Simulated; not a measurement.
# Single-point calculation of MoS$_{2}$

- system: MoS$_{2}$ (slab, 3 atoms in the cell)
- method: DFT, PBE, dispersion d3bj, plane waves, PAW, PAW set soft_1, no spin polarisation

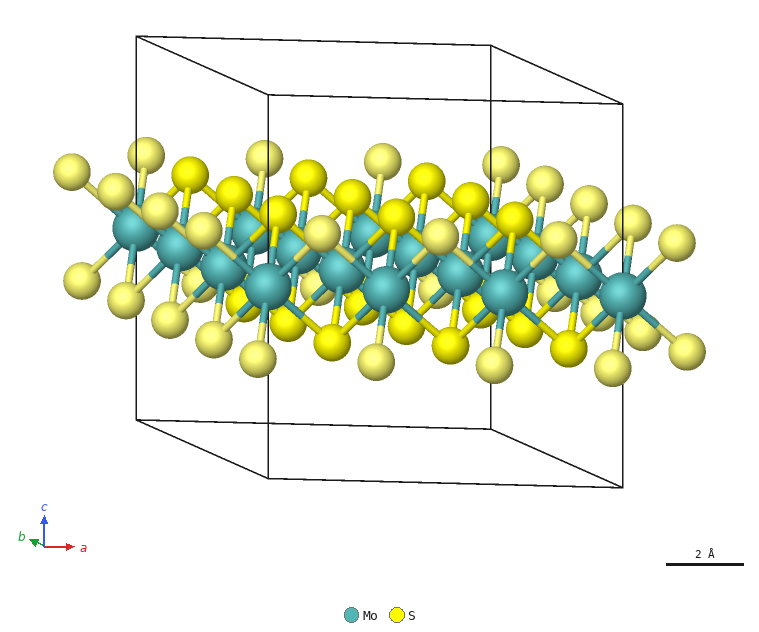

**Figure 1.** The input geometry (ball-and-stick view of the 3 × 3 repeat of the cell, with the vacuum cut short, seen slightly off an axis; neighbours outside the cell are drawn fainter). An atom can appear more than once, as a periodic image.

Input
```yaml
crystal:
  lattice:
    - [3.1348195697, 0.0, 0.0]
    - [-1.5674097849, 2.7148333837, 0.0]
    - [0.0, 0.0, 18.7189726581]
  atoms:
    - { symbol: Mo, position: [0.0, 0.0, 0.2996684931] }
    - { symbol: S, position: [0.3333333333, 0.6666666667, 0.3856500455] }
    - { symbol: S, position: [0.6666666667, 0.3333333333, 0.2136869407] }
  symmetry: { detect: false }
basis:
  ecutwfc: 420
kpoints:
  mp_grid: { grid: [9, 9, 1] }
hamiltonian:
  xc: pbe
  pseudopotentials: { kind: paw, paw: { folder: soft_1 } }
  dispersion: d3bj
scf:
  occupations: { method: gaussian, width: 0.1 }
output:
  forces: true
  eigenvalues: true
efield:
  axis: 3
  dipole_correction: true
  ramp_width: 0.04
```

Hardware: 1 thread of AMD EPYC (Zen 5), 32 GiB of memory available, shared host.

Launch command:
```bash
dft run input.yaml --threads 1 --pin off --max-ram 3072MiB --backend cpu --events-out ev --progress --plain --runs-dir out
```

What the program printed
```
Engine: dft, x86_64-unknown-linux-gnu
Pseudopotentials: kind: paw
Pseudopotential: Mo, paw, valence charge 14, recommended cutoff 420 eV (normal), [file]
Pseudopotential: S, paw, valence charge 6, recommended cutoff 420 eV (normal), [file]
Functional definition: PBE
  parameter kappa = 0.804
  parameter beta = 0.06672455060314922
  exchange = pbe_x(kappa = kappa, mu = beta*pi^2/3)
  correlation = pbe_c(beta = beta)
Crystal: 3 atoms, lattice volume = 159.308 Å³
Basis set: ecut = 420 eV, 3075 PW (Γ), exchange–correlation on 48×48×256 points (8 copies of the dense FFT grid, shifted against one another)
Bands: 17, of which v1, the nominal top of the filled ones, is band 13 counted from 1 (12 counted from 0)
Symmetry: 1 space group operations
k-points: 41 of 81 (time reversal used)
Non-local potential: Mo, projectors of the file, l = 0: 3, l = 1: 2, l = 2: 2, l = 3: 1
Non-local potential: S, projectors of the file, l = 0: 2, l = 1: 2, l = 2: 1
PAW form: soft (Blöchl's): semilocal exchange-correlation on the pseudo side does not see the compensation charge
PAW one-centre angular grid: Mo, 590 points (default); XC on 64 Gauss nodes
PAW one-centre angular grid: S, 110 points (default); XC on 64 Gauss nodes
Initial density: superposition of atomic densities (neutral atoms: chi_scale 0, normalization atom)
Initial wavefunctions: pseudopotential atomic-orbital guess
Functional: x = pbe(κ = 0.804, μ = 0.2195149727645171), c = pbe(β = 0.06672455060314922)
SCF iter   1: F=—  HF=-6764.494707 eV  |F-HF|=—  |Δ(HF+E_count)|=         —  Δρ=5.26e-2  dr2=7.46e0  ethr=3.10e-3  p=0.000 e·Å  D=1.17e-6 V/Å  ΔV_dip=-0.00 eV  dr2_dipole=2.76e-10  V_vac-E_F(+/−)=5.49/5.49 eV  ⟨swp⟩=11.8  Hψ=5896  notcnv=0
efield: sawtooth ramp at fractional position 0.7797 (placed from the atoms, in the widest stretch of the axis that holds none; the zero of the levels goes with the place), width 0.0400; the density the first Hamiltonian is built on has a dipole p = 0.000 e·Å; the dipole correction subtracts the counter field D = 1.17e-6 V/Å, which shifts the + side's vacuum level by -0.00 eV against the − side's; the planar-averaged density in the ramp window peaks in size at 1.6e-6 e/Å³
preconditioner: auto → LDOS  [metal: Δε(μ)=0.007 eV  Ē_g=8.770 eV  σ=0.100 eV  W_gap=0.04  n_scr=12 (ndim 8)  ℏωp=12.5 eV  f_vac=0.627  D(μ)=1.87/eV (n_scr^D=8)  β→1.0]
SCF iter   2: F=—  HF=-6763.223605 eV  |F-HF|=—  |Δ(HF+E_count)|=    1.27e0  Δρ=2.69e-2  dr2=1.09e0  ethr=3.10e-3  p=-0.001 e·Å  D=-1.59e-3 V/Å  ΔV_dip=0.03 eV  dr2_dipole=1.94e-4  V_vac-E_F(+/−)=4.68/4.65 eV  ⟨swp⟩=3.3  Hψ=2192  notcnv=0  defer=1
SCF iter   3: F=—  HF=-6763.005531 eV  |F-HF|=—  |Δ(HF+E_count)|=   2.18e-1  Δρ=5.86e-3  dr2=1.35e-1  ethr=3.10e-3  p=0.000 e·Å  D=1.25e-4 V/Å  ΔV_dip=-0.00 eV  dr2_dipole=2.20e-5  V_vac-E_F(+/−)=5.49/5.50 eV  ⟨swp⟩=3.8  Hψ=2155  notcnv=0  defer=1
SCF iter   4: F=—  HF=-6762.969517 eV  |F-HF|=—  |Δ(HF+E_count)|=   3.60e-2  Δρ=2.28e-3  dr2=2.00e-2  ethr=5.19e-4  p=-0.000 e·Å  D=-1.16e-4 V/Å  ΔV_dip=0.00 eV  dr2_dipole=2.45e-6  V_vac-E_F(+/−)=5.12/5.12 eV  ⟨swp⟩=2.6  Hψ=1317  notcnv=0  defer=1
SCF iter   5: F=—  HF=-6762.968110 eV  |F-HF|=—  |Δ(HF+E_count)|=   1.41e-3  Δρ=3.72e-4  dr2=1.01e-4  ethr=7.67e-5  p=0.000 e·Å  D=9.69e-5 V/Å  ΔV_dip=-0.00 eV  dr2_dipole=9.30e-10  V_vac-E_F(+/−)=5.14/5.15 eV  ⟨swp⟩=2.1  Hψ=1000  notcnv=0  defer=1
SCF iter   6: F=—  HF=-6762.968233 eV  |F-HF|=—  |Δ(HF+E_count)|=   1.23e-4  Δρ=7.71e-5  dr2=4.70e-6  ethr=3.90e-7  p=-0.000 e·Å  D=-7.60e-5 V/Å  ΔV_dip=0.00 eV  dr2_dipole=3.00e-8  V_vac-E_F(+/−)=5.15/5.15 eV  ⟨swp⟩=3.3  Hψ=1594  notcnv=0  defer=1
SCF iter   7: F=—  HF=-6762.968194 eV  |F-HF|=—  |Δ(HF+E_count)|=   3.95e-5  Δρ=2.22e-5  dr2=1.38e-6  ethr=1.81e-8  p=0.000 e·Å  D=5.48e-5 V/Å  ΔV_dip=-0.00 eV  dr2_dipole=1.02e-8  V_vac-E_F(+/−)=5.15/5.15 eV  ⟨swp⟩=2.4  Hψ=1305  notcnv=0  defer=1
SCF iter   8: F=-6762.968193 eV  HF=-6762.968193 eV  |F-HF|=2.98e-8  |Δ(HF+E_count)|=   9.08e-8  Δρ=4.80e-6  dr2=6.64e-8  ethr=3.85e-10  p=-0.000 e·Å  D=-7.22e-6 V/Å  ΔV_dip=0.00 eV  dr2_dipole=1.90e-10  V_vac-E_F(+/−)=5.15/5.15 eV  ⟨swp⟩=7.6  Hψ=4553  notcnv=0
SCF 1 converged in 8 iterations: F = -6762.968193 eV  dr2 = 6.64e-8
  greatest PAW one-centre occupation: 0.999 electrons in one spin orbital (limit 2), on the Mo atom at site 0 (counted from 0), in its partial waves of l = 0
```

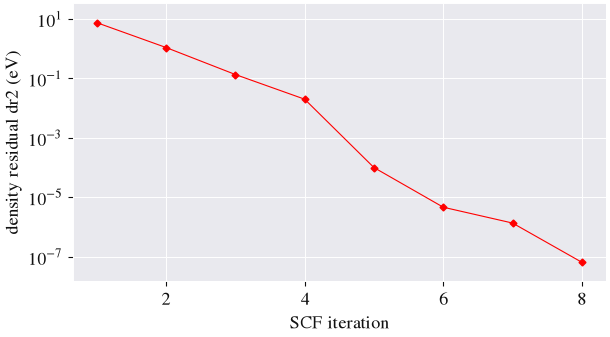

**Figure 2.** Convergence of the self-consistent field: density residual dr2 against the SCF iteration. The residual falls at every step.

```
SCF converged after 8 iterations
Free energy (F): -6762.968193 eV
Harris-Foulkes:  -6762.968193 eV  (|F-HF|=2.98e-8)
Internal energy: -6762.963616 eV  (E = F + TS)
E sigma→0 (E₀):  -6762.965904 eV
Entropy (-TS):   -0.004578 eV (-1.526 meV/atom)
Fermi energy:    0.296453 eV
Dipole field:    D = 0.000014 V/Å  (p = 0.000012 e·Å, saw-weighted, corrected)
Work function:   Φ+ = 5.1511 eV   Φ− = 5.1514 eV
Levels:          The Fermi level and band energies are counted from a zero that moves with the ramp; work functions are not
--- Per-component energies (eV) ---
  E_band       = -434.412068
  E_kinetic    = 633.632524
  E_local      = -14772.532856  (includes V_loc(G=0)·N_el)
  E_nonlocal   = 217.152382
  E_hartree    = 7025.429111
  E_xc         = -353.868849
  E_vxc        = -384.949902  (∫ρ·V_xc dr)
  E_paw        = -4428.662204  (= ΣΔE_a)
  E_vpaw       = -178.592047  (= ΣTr[D̂ρ^β])
  E_aug_tail   = 0.000045  (compensation charges beyond the density's cutoff)
  E_efield     = 0.000000  (sawtooth field / dipole correction)
  E_vefield    = 0.000000  (∫n·V_field dr)
  E_ewald      = 4916.850769
  E_disp       = -0.964539  (pairwise vdW)
  E_smearing   = -0.004578  (= −TS)
  E_closure    = 0.000000  (closes the sum)
  Σ components = -6762.968193   (vs F -6762.968193, Δ=0.00e0)
--- Forces (eV/Å), atoms counted from 1 ---
  atom   1  Mo    -0.00000009    -0.00000004    -0.00003229
  atom   2  S     -0.00000001    -0.00000016    -0.02885219
  atom   3  S     -0.00000008     0.00000018     0.02878332
  max |Σ_I F_I| component: 1.01e-4 eV/Å
--- Band table (eV; the first three rows and the last of 41) ---
  k-point 0: bands = ["-61.3954", "-35.4679", "-35.3303", "-35.3303", "-14.6073", "-13.4925", "-6.1189", "-3.3326", "-3.3326", "-2.7572", "-0.7751", "-0.4753", "-0.4753", "0.3208", "0.3208", "3.5984", "3.5984"]
  k-point 1: bands = ["-61.3901", "-35.4579", "-35.3811", "-35.3419", "-14.4072", "-13.4191", "-5.8603", "-4.0805", "-3.2252", "-2.2472", "-1.5022", "-1.0253", "-0.7364", "0.5362", "0.8197", "3.0382", "3.5141"]
  k-point 2: bands = ["-61.3767", "-35.5083", "-35.4323", "-35.3712", "-13.8617", "-13.2151", "-5.2855", "-4.7322", "-3.4840", "-3.1263", "-1.9461", "-1.4535", "-1.0384", "0.7837", "1.2079", "2.7932", "3.5116"]
  k-point 40: bands = ["-61.3538", "-35.6953", "-35.4460", "-35.3886", "-12.9593", "-12.5320", "-5.9314", "-5.2341", "-4.0274", "-3.7698", "-2.6238", "-2.5242", "-0.5880", "1.0618", "2.0995", "3.0361", "4.3323"]
```

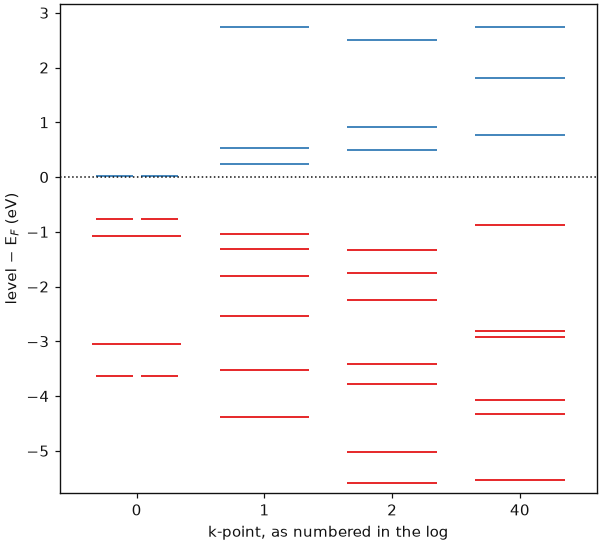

**Figure 3.** Kohn–Sham levels near the Fermi level (dotted) at the few k-points that the log prints; levels within 0.02 eV of each other stand side by side. The system is metallic on the full mesh.

Results in brief

| quantity | value |
| --- | --- |
| outcome | converged |
| electrons treated | 26 |
| free energy | −6762.9682 eV |
| Fermi energy | 0.296 eV |
| gap on the k-point mesh | none (metallic) |
| largest force (length of the vector) | 0.029 eV/Å |
| wall time | 3.2 s |
| peak memory | 0.46 GiB |

Notes

Settings chosen away from the usual ones: crystal.symmetry set to {"detect": false}.
